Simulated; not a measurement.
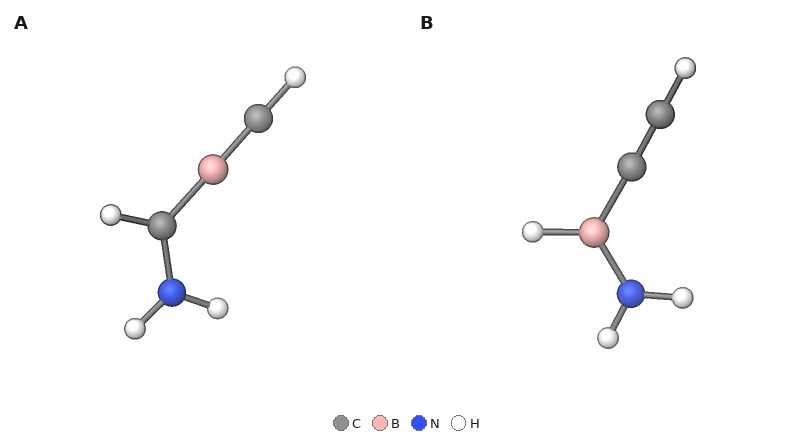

2 stationary structures of one formula. Geometries: PBE0-D4/def2-TZVP. Electronic energies: PBE-D4/def2-TZVPP, without zero-point energy. No frequency run is at hand to confirm each as a minimum. Each is one conformer, not always the lowest.

Rank them by energy, lowest first.

B is lowest (Cs); A lies 244.9 kJ/mol above it (Cs).

Give E(B) − E(A) in kJ/mol at these levels too: r2SCAN-D4/def2-TZVPP; ωB97M-V/def2-TZVPP; PBE0-D4/def2-TZVPP; PBE0-D4/def2-TZVP; RHF-CCSD(T) (frozen core)/def2-TZVPP; B3LYP-D4/def2-TZVPP; PBE-D4/def2-TZVPP.

```tsv
level	E(B) − E(A) (kJ/mol)
r2SCAN-D4/def2-TZVPP	−263.9
ωB97M-V/def2-TZVPP	−302.3
PBE0-D4/def2-TZVPP	−273.1
PBE0-D4/def2-TZVP	−273.8
RHF-CCSD(T) (frozen core)/def2-TZVPP	−291.4
B3LYP-D4/def2-TZVPP	−274.3
PBE-D4/def2-TZVPP	−244.9
```

Run times: 14 timed runs behind this (inputs of 8 atoms) took 1.7 to 34 s of wall time each (median 3.6 s), on 2 threads of Intel Xeon Platinum 8259CL. The hosts were shared with other jobs. The program was a development build.
